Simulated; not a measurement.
Single-point calculation of ZnSe

- system: ZnSe (2 atoms in the cell)
- method: DFT, PBE, plane waves, PAW, no spin polarisation

The structure was built on a prototype by a generator. The geometry comes from this level: r2SCAN. It belongs to a series of runs on one base structure; here: kpoints.mp_grid.grid = [3, 3, 3]. Figures and captions count atoms from 1; the log counts them from 0 in places.

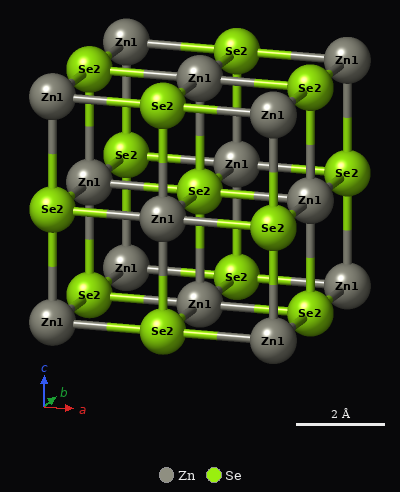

*The structure as given in the input (ball-and-stick view of the cell 4 times as large as that of the calculation, set on its symmetry axes, seen slightly off an axis; atoms are numbered from 1 in the order of the input).*

Near neighbours in the crystal (not all of them lie inside the picture): Zn has 6 Se at 2.66 Å; Se has 6 Zn at 2.66 Å.

**Summary**

```csv
quantity,value
outcome,converged
space group (tolerance 0.01 Å),Fm-3m (225)
electrons treated,28
free energy,−8788.3249 eV
Fermi energy,9.841 eV
band gap,0.54 eV
pressure,5.07 GPa
largest force (length of the vector),under 0.001 eV/Å
hardware,"4 threads of Arm Neoverse N1, 54 GiB of memory available, shared host"
wall time,0.66 s (CPU time 1.2 s)
peak memory,0.29 GiB
```

Settings chosen away from the usual ones: kpoints.mp_grid.grid = [3, 3, 3]. The k-point mesh is coarse for a cell of this size, so the results may not be converged.

**The input**
```yaml
crystal:
  lattice:
    - [0.0, 2.6587577905, 2.6587577905]
    - [2.6587577905, 0.0, 2.6587577905]
    - [2.6587577905, 2.6587577905, 0.0]
  atoms:
    - { symbol: Zn, position: [0.0, 0.0, 0.0] }
    - { symbol: Se, position: [0.5, 0.5, 0.5] }
kpoints:
  mp_grid: { grid: [3, 3, 3] }
hamiltonian:
  xc: pbe
scf:
  occupations: { method: fermi_dirac, width: 0.02 }
  n_extra_bands: 4
output:
  forces: true
  stress: true
  eigenvalues: true
```

Command:
```bash
dft run input.yaml --threads 4 --pin off --max-ram 3686MiB --backend cpu --events-out ev --progress --plain --runs-dir out
```

**Log**
```
scf.n_extra_bands = 4 over 14 filled bands (N_el = 28.0): the run solves 18 bands
Engine: dft, aarch64-unknown-linux-gnu
Pseudopotentials: kind: paw
Pseudopotential: Zn, paw, valence charge 12, recommended cutoff 420 eV (normal), Zn.paw
Pseudopotential: Se, paw, valence charge 16, recommended cutoff 420 eV (normal), Se.paw
Functional definition: PBE
  parameter kappa = 0.804
  parameter beta = 0.06672455060314922
  exchange = pbe_x(kappa = kappa, mu = beta*pi^2/3)
  correlation = pbe_c(beta = beta)
Crystal: 2 atoms, lattice volume = 37.589 Å³
Basis set: ecut = 420 eV, 725 PW (Γ), exchange–correlation on 54×54×54 points (8 copies of the dense FFT grid, shifted against one another)
Bands: 18, of which v1, the nominal top of the filled ones, is band 14 counted from 1 (13 counted from 0)
Symmetry: 48 space group operations
Space group: Fm-3m (ITA 225), of the structure as read, at distance tolerance 3.3e-5 Å
k-points: 4 of 27
Non-local potential: Zn, projectors of the file, l = 0: 2, l = 1: 2, l = 2: 3, l = 3: 1
Non-local potential: Se, projectors of the file, l = 0: 2, l = 1: 2, l = 2: 3, l = 3: 1
PAW form: soft (Blöchl's): semilocal exchange-correlation on the pseudo side does not see the compensation charge
PAW one-centre angular grid: Zn, 590 points (default); XC on 64 Gauss nodes
PAW one-centre angular grid: Se, 590 points (default); XC on 64 Gauss nodes
Initial density: superposition of atomic densities (neutral atoms: chi_scale 0, normalization atom), corrected by the library's trained network
Initial wavefunctions: pseudopotential atomic-orbital guess
Functional: x = pbe(κ = 0.804, μ = 0.2195149727645171), c = pbe(β = 0.06672455060314922)
SCF iter   1: F=—  HF=-8788.349294 eV  |F-HF|=—  |Δ(HF+E_count)|=         —  Δρ=1.13e-2  dr2=7.44e-2  ethr=1.77e-3  ⟨swp⟩=5.8  Hψ=340  notcnv=0
preconditioner: auto → none  [insulator: Δε(μ)=0.733 eV  Ē_g=12.074 eV  σ=0.020 eV  W_gap=1.00  n_scr=14 (ndim 8)  ℏωp=25.7 eV  f_vac=0.003  D(μ)=0.00/eV (n_scr^D=0)  ε∞_Penn≈5.5]
SCF iter   2: F=—  HF=-8788.325885 eV  |F-HF|=—  |Δ(HF+E_count)|=   2.34e-2  Δρ=4.38e-3  dr2=3.39e-3  ethr=2.66e-4  ⟨swp⟩=2.5  Hψ=147  notcnv=0
SCF iter   3: F=—  HF=-8788.325044 eV  |F-HF|=—  |Δ(HF+E_count)|=   8.41e-4  Δρ=1.17e-3  dr2=5.38e-4  ethr=1.21e-5  ⟨swp⟩=2.0  Hψ=144  notcnv=0
SCF iter   4: F=—  HF=-8788.324907 eV  |F-HF|=—  |Δ(HF+E_count)|=   1.37e-4  Δρ=8.73e-4  dr2=1.42e-4  ethr=1.92e-6  ⟨swp⟩=2.0  Hψ=116  notcnv=0
SCF iter   5: F=—  HF=-8788.324925 eV  |F-HF|=—  |Δ(HF+E_count)|=   1.78e-5  Δρ=2.11e-4  dr2=8.76e-6  ethr=5.07e-7  ⟨swp⟩=2.2  Hψ=98  notcnv=0
SCF iter   6: F=—  HF=-8788.324927 eV  |F-HF|=—  |Δ(HF+E_count)|=   2.23e-6  Δρ=2.76e-5  dr2=1.61e-7  ethr=3.13e-8  ⟨swp⟩=2.5  Hψ=109  notcnv=0
SCF iter   7: F=-8788.324927 eV  HF=-8788.324927 eV  |F-HF|=9.82e-11  |Δ(HF+E_count)|=   2.12e-7  Δρ=2.11e-6  dr2=2.27e-9  ethr=3.57e-10  ⟨swp⟩=5.0  Hψ=323  notcnv=0
SCF 1 converged in 7 iterations: F = -8788.324927 eV  dr2 = 2.27e-9
  greatest PAW one-centre occupation: 1.000 electrons in one spin orbital (limit 2), on the Se atom at site 1 (counted from 0), in its partial waves of l = 2
```

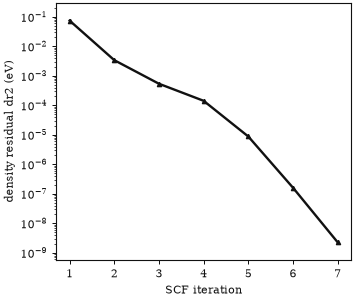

*Convergence of the self-consistent field: density residual dr2 against the SCF iteration.*

The residual falls at every step.

```
SCF converged after 7 iterations
Free energy (F): -8788.324927 eV
Harris-Foulkes:  -8788.324927 eV  (|F-HF|=9.82e-11)
Internal energy: -8788.324927 eV  (E = F + TS)
E sigma→0 (E₀):  -8788.324927 eV
Entropy (-TS):   -0.000001 eV (-0.000 meV/atom)
Fermi energy:    9.841063 eV
--- Per-component energies (eV) ---
  E_band       = -305.091634
  E_kinetic    = 251.973245
  E_local      = -3811.057150  (includes V_loc(G=0)·N_el)
  E_nonlocal   = 20.757652
  E_hartree    = 1783.142556
  E_xc         = -241.258117
  E_vxc        = -150.097758  (∫ρ·V_xc dr)
  E_paw        = -3742.168990  (= ΣΔE_a)
  E_vpaw       = -182.950313  (= ΣTr[D̂ρ^β])
  E_aug_tail   = -0.001011  (compensation charges beyond the density's cutoff)
  E_ewald      = -3049.713112
  E_smearing   = -0.000001  (= −TS)
  E_closure    = 0.000000  (closes the sum)
  Σ components = -8788.324927   (vs F -8788.324927, Δ=0.00e0)
--- Forces (eV/Å), atoms counted from 1 ---
  atom   1  Zn    -0.00000000     0.00000000     0.00000000
  atom   2  Se     0.00000000    -0.00000000     0.00000000
  max |Σ_I F_I| component: 1.67e-29 eV/Å
--- Stress (GPa, compression-positive) ---
        5.067606       0.000000       0.000000
       -0.000000       5.067606      -0.000000
        0.000000       0.000000       5.067606
  P = ⅓ Tr σ = 5.0676 GPa (50.676 kbar)
--- Band table (eV) ---
  k-point 0: bands = ["-37.0029", "-37.0029", "-36.9993", "-36.9993", "-36.9993", "-4.1741", "2.8199", "2.8199", "2.8335", "2.8335", "2.8335", "9.3232", "9.3232", "9.3232", "10.5667", "18.2847", "18.2847", "18.2847"]
  k-point 1: bands = ["-37.0029", "-37.0029", "-36.9991", "-36.9989", "-36.9989", "-3.1631", "2.6307", "2.6430", "2.6430", "2.9188", "2.9188", "4.6656", "9.5629", "9.5629", "13.1641", "15.3361", "15.3361", "16.2165"]
  k-point 2: bands = ["-37.0031", "-37.0026", "-36.9995", "-36.9985", "-36.9985", "-2.9514", "2.6825", "2.7572", "2.8669", "2.9324", "2.9324", "5.7823", "7.7167", "7.7167", "10.0996", "15.1134", "18.8101", "19.8322"]
  k-point 3: bands = ["-37.0030", "-37.0027", "-36.9990", "-36.9986", "-36.9985", "-2.4580", "2.6385", "2.6825", "2.8214", "2.9550", "3.0606", "4.8427", "5.6926", "8.4909", "11.5574", "16.7620", "17.0564", "18.9711"]
```
